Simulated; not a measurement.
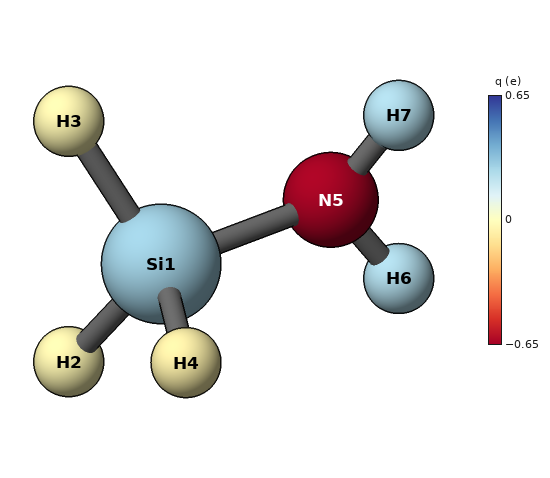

Atoms are coloured by their Mulliken charges. The computed structure is the end point of a PBE0-D4/def2-TZVP optimisation. Level of theory: RKS PBE0-D4/def2-TZVP.

**Which atom carries the highest charge (most positive or least negative)?**

Si1 (0.28 e).

**And the lowest?**

N5 (−0.63 e).

List the Mulliken charges.

| atom | value (e) |
| --- | --- |
| Si1 | 0.28 |
| H2 | −0.03 |
| H3 | −0.03 |
| H4 | −0.05 |
| N5 | −0.63 |
| H6 | 0.24 |
| H7 | 0.24 |

Mulliken values depend strongly on the basis set and can even reverse the polarity of a bond.

Run time: the PBE0-D4/def2-TZVP relaxation behind this (7 atoms in its input) took 4.5 s of wall time on 4 threads of Arm Neoverse V2. The host was shared, so the time is rough. The program was a development build.
